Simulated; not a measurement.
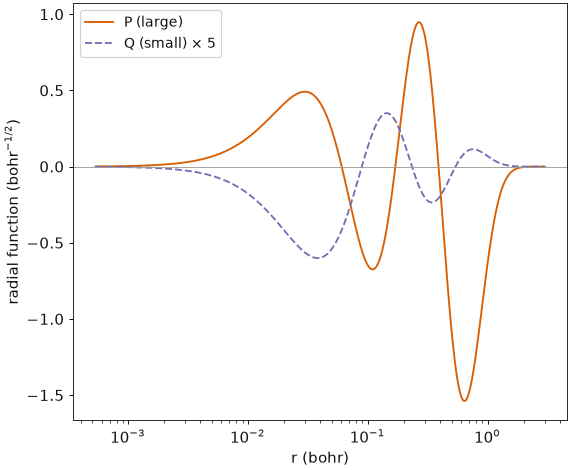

Pu²⁸⁺ (Z = 94, 66 electrons); electrons: [Xe] 4f10 6s2 (open shells shared over both j by 2j + 1). Computed with the in-house radial solver: Dirac Kohn-Sham, BLYP, spin-unpolarised, spherical densities, finite nucleus.

```
Z 94
configuration [Xe] 4f10 6s2 5d0 6p0
relativity Dirac
functional b88,lyp
spin unpolarised
j_filling average
nucleus finite rms 5.8948 fm
c 137.035999084
```

The plot shows the large and small radial components of one occupied spinor.

Which spinor (n, l, j) is it?

Answer. It is 5p3/2. The spinor has κ = −2: the large component has l = 1 and 3 radial nodes (r = 0.0606, 0.170 and 0.390 bohr), the small one has l = 2. The small component carries 0.14 % of the norm; ⟨r⟩ = 0.648 bohr and the eigenvalue is −903.5 eV. The nodes of P give n − l − 1 and its extent picks the shell; Q has as many nodes as P for κ < 0 and one more for κ > 0.

The run behind this took 0.11 s of wall time on one thread (processor not recorded).
